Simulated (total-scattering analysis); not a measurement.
# Heating the fcc solid solution Ni₀.₅₄Cu₀.₄₆: energy and volume

500 atoms of the fcc solid solution Ni₀.₅₄Cu₀.₄₆ were heated step by step at zero pressure. The method: classical molecular dynamics, EAM Cu-Ni potential (Onat and Durukanoglu, J. Phys.: Condens. Matter 26, 035404 (2014)). Each point is an average over 5.2 ps; the energy holds the mean potential energy and 3/2 kT of motion. The run at 1720 K is left out, neither a sound crystal nor a full liquid.

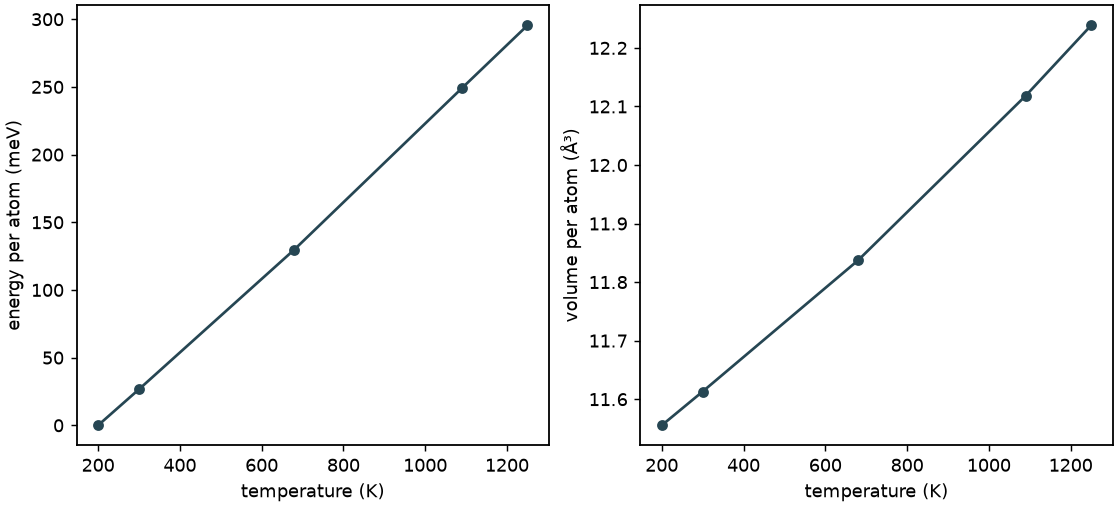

In the crystal the energy rises in a nearly straight line. Up to 680 K its slope is 3.14 k per atom (k is Boltzmann's constant). Classical mechanics gives 3 k for atoms on harmonic springs, half in motion and half in the springs: the rule of Dulong and Petit. The small difference comes from forces that aren't quite harmonic. Quantum effects, which this run leaves out, would lower it at low temperature. The volume per atom grows with it. A straight line up to 680 K means a linear expansion coefficient of 17 × 10⁻⁶ per K (a third of the relative slope of the volume). That is this potential's value, not a measured one. None of the runs shown melted in its few picoseconds. A small perfect crystal without a surface can be heated well beyond its melting point before it melts.

| T (K) | state | energy from the first point (meV/atom) | volume (Å³/atom) |
| --- | --- | --- | --- |
| 200 | crystal | 0.0 | 11.555 |
| 300 | crystal | 26.6 | 11.613 |
| 680 | crystal | 129.8 | 11.837 |
| 1090 | crystal | 249.1 | 12.118 |
| 1250 | crystal | 295.4 | 12.238 |

Unless a measurement is named, the values are calculated.

Run time: 26 s on 1 thread of Arm Neoverse V2, shared host (LAMMPS, dynamics of 29500 steps in all, Cu23Ni27, 500 atoms).
